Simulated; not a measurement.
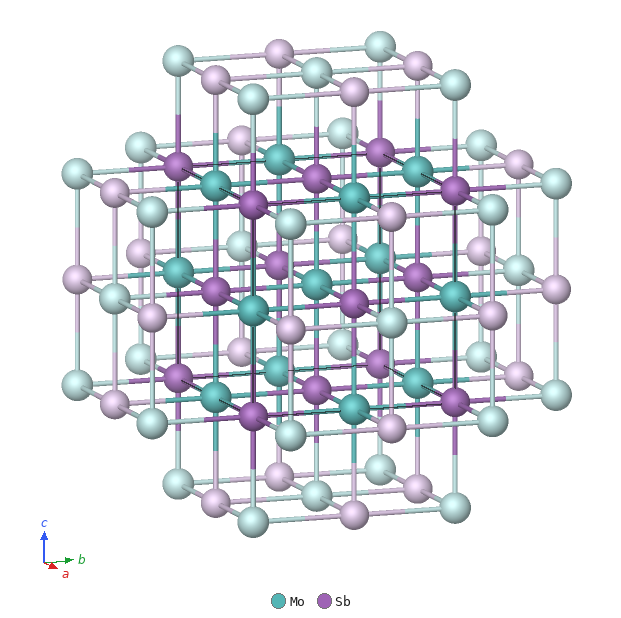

The figure gives a ball-and-stick picture of the atoms, viewed slightly off an axis. One conventional unit cell is framed, with atoms on its boundary repeated. The bonded neighbours beyond the faces are included, in fainter colours.

SbMo, rock salt (NaCl type), space group Fm-3m (No. 225), a = 5.520 Å, b = 5.520 Å, c = 5.520 Å, α = 90.00°, β = 90.00°, γ = 90.00°. The initial geometry was a structure type filled with these elements by a generator (whether the compound takes this form wasn't checked). Earlier steps of the study, as a rule a relaxation of our own, may have changed the cell and positions, so they can lie some per cent off the listed ones. It was run through an electronic-structure code as a DFT input.

This one geometry was computed with an electronic-structure code (DFT, plane waves, PAW) at five levels of theory: PBE with spin-orbit coupling, LDA, PBEsol, PBE and r2SCAN.

**Which level gives the highest pressure at this volume, and what does that say about its equilibrium volume?**

Highest: PBE with spin-orbit coupling (0.1 GPa) and PBE (0.0 GPa), which points to the largest equilibrium volume. Lowest, with the smallest volume: LDA (-7.5 GPa). Levels within 0.5 GPa of each other can't be told apart.

**How does the band gap change with the level of theory?**

All levels give a metal.

**Collect the results in a table.**

| level | cutoff (eV) | k-mesh of the run's cell | gap (eV) | pressure (GPa) |
| --- | --- | --- | --- | --- |
| PBE with spin-orbit coupling | 420 | 10×10×10 | metal | 0.1 |
| LDA | 420 | 10×10×10 | metal | -7.5 |
| PBEsol | 420 | 10×10×10 | metal | -4.9 |
| PBE | 420 | 10×10×10 | metal | 0.0 |
| r2SCAN | 500 | 10×10×10 | metal | -1.6 |

Gaps are taken on the k-mesh, the band path or extra points of each run.

Wall time of the runs with 2 atoms in the input: PBE single point, 1.1 s; LDA single point, 1.5 s; PBEsol single point, 1.5 s; r2SCAN single point, 3.4 s; PBE single point with spin-orbit coupling, 10 s. They ran on 2 threads of Arm Neoverse V1. Launch command: `dft run input.yaml --threads 2 --pin off --max-ram 2662MiB --backend cpu --events-out ev --progress --plain --runs-dir out`. The times give a sense of scale, and aren't a controlled comparison. The hosts were shared, and the program was a development build.
